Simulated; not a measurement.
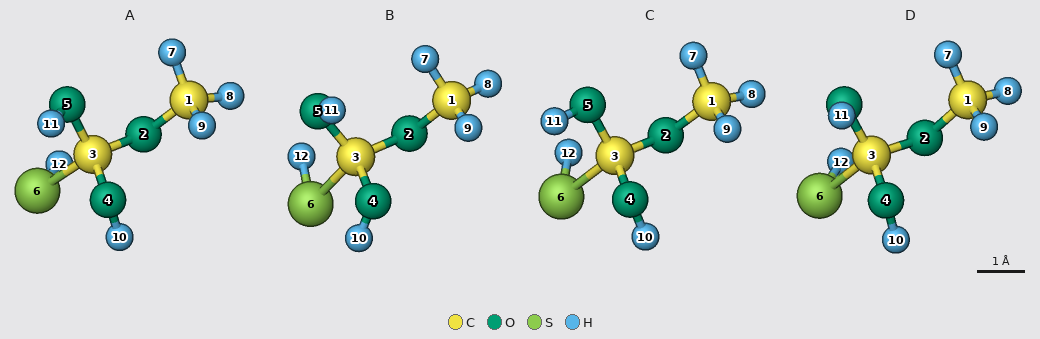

4 geometries from one relaxation of C2H6O3S (coarse preliminary run), in shuffled order. A ball-and-stick model, seen from a free direction.

The start comes from a force field.

All numbers below come from RKS PBE-D4/def2-SVP. Settings: force threshold 0.03 eV/Å; at most 200 steps.

### Put them in the order of the run, from the start to the converged end.

B, D, A, C. They are steps 0, 4, 6, 15, at +0.820 eV, +0.115 eV, +0.063 eV relative to the last. H11 moves most after the best rigid fit: 0.84 Å. Largest moves by element: H 0.84 Å, O 0.32 Å, S 0.27 Å, C 0.12 Å. Some distances before and after: C1–H9 1.015 → 1.111 Å, C3–O4 1.474 → 1.404 Å, O4–H10 0.915 → 0.978 Å, C3–S6 1.834 → 1.886 Å. Bond angles that change, for instance: C3–O5–H11 101.7° → 107.1°, O2–C3–O5 114.5° → 109.1°, O2–C1–H7 106.3° → 111.5°. Among other motions, groups turn about C3–O5 by about 80°, C3–O4 by about 50°. After 14 accepted moves (15 points after the start) the energy has fallen by 0.820 eV. Largest force component: 4 eV/Å at the start, 0.014 eV/Å at the end. The line search rejected the trial step at point 8 of the run, counted from 0. Cost: 29 s on 4 threads of Intel Xeon @ 2.80GHz, on a shared host.
